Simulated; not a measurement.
```sh
dft run in.yaml --threads 2 --pin off --events-out ev --progress --plain --max-ram 4352MiB
```

```yaml
crystal:
  periodic: [false, false, false]
  atoms:
    - {symbol: C, position_ang: [-1.058864, 0.417857, -0.679197]}
    - {symbol: Si, position_ang: [0.331552, 0.100258, 0.393597]}
    - {symbol: N, position_ang: [1.194973, -1.244268, 0.161432]}
    - {symbol: H, position_ang: [-1.320750, -0.275416, -1.471197]}
    - {symbol: H, position_ang: [-1.687413, 1.297137, -0.587757]}
    - {symbol: H, position_ang: [0.551953, 1.149473, 1.424680]}
    - {symbol: H, position_ang: [1.988539, -1.445052, 0.758451]}
basis:
  gaussian: {orbitals: def2-TZVPP}
magnetization: {spin_polarized: true, initial_magnetization: 1}
hamiltonian: {xc: {name: B3LYP}, dispersion: d4}
```

What structure does this define?

Formula CH₄NSi. Its SMILES string is `C=[SiH][NH]`. It has no ring. Among its groups: Si–H bond, Si–N bond. The point group is Cs. It is an open-shell species. All atoms lie on one plane. Coordination: 1 C trigonal planar; 1 Si trigonal planar; 1 N bent.

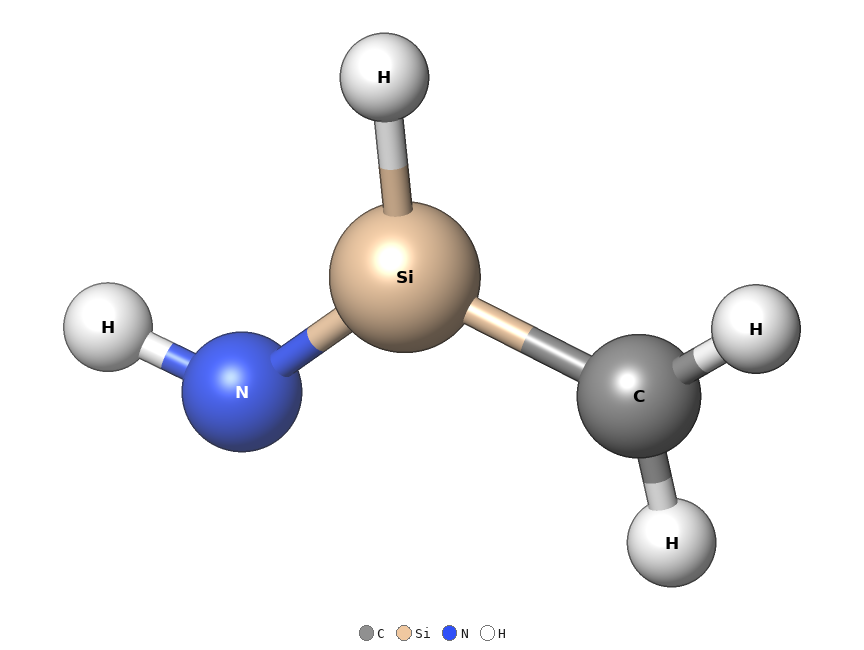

The B3LYP-D4/def2-TZVPP run behind this (7 atoms in its input) needed 4.4 s of wall time on 2 threads of Arm Neoverse V1. The host was shared, and the program was a development build.
